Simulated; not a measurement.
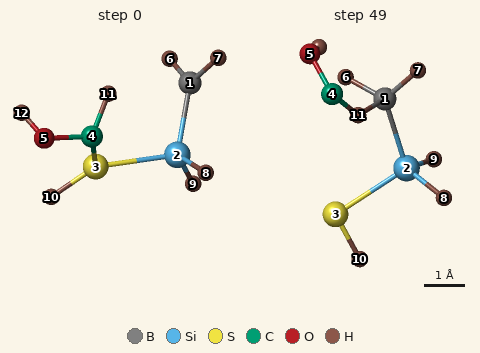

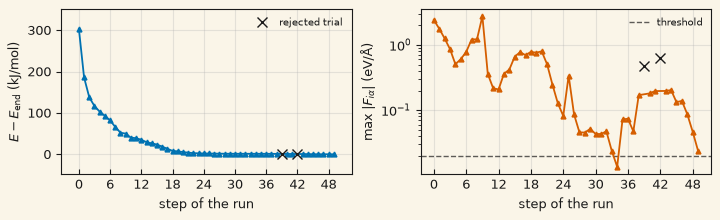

First and last geometry of a relaxation of CH7BOSSi, with the history of the run. A ball-and-stick model, seen at a tilt.

The run was meant to prepare an end point of a later path (hydrogen shift) calculation, from a guessed geometry; whether the relaxed structure still is that end point isn't judged here.

Computed with RKS B3LYP/def2-SVP. (no spin polarisation; force threshold 0.02 eV/Å; at most 50 steps)

What do the curves and the structures tell?

Answer. The relaxation stopped without meeting its thresholds, so the last structure isn't shown to be converged. It used up its limit of 50 steps. H10 moves most after the best rigid fit: 2.59 Å. Largest moves by element: H 2.59 Å, O 2.26 Å, B 1.56 Å, S 1.49 Å, C 1.34 Å, Si 0.48 Å. Some distances before and after: S3–C4 1.779 → 4.463 Å, S3–O5 2.645 → 4.988 Å, B1–H11 3.074 → 1.491 Å, B1–Si2 1.895 → 2.016 Å. Bonds break: S3–C4 (1.78 → 4.46 Å). Bond angles that change, for instance: Si2–S3–H10 149.2° → 96.6°, C4–O5–H12 104.3° → 112.9°, Si2–B1–H6 124.8° → 118.0°. Among other motions, groups turn about C4–O5 by about 55°, Si2–S3 by about 45°. After 47 accepted moves (49 points after the start) the energy has fallen by 303.3 kJ/mol. Largest force component: 2.4 eV/Å at the start, 0.024 eV/Å at the end. The line search rejected the trial steps at points 39, 42 of the run, counted from 0. The forces were under the threshold at step 34 (counted from 0), but the run went on from there.

The B3LYP/def2-SVP relaxation behind this (12 atoms in its input) lasted 65 s of wall time on 2 threads of AMD EPYC 9R45 (Zen 5), with a peak memory of 0.28 GiB. The command was `dft run input.yaml --threads 2 --pin off --max-ram 3072MiB --backend cpu --events-out ev --progress --plain --runs-dir out`. The host was shared, and the program was a development build.
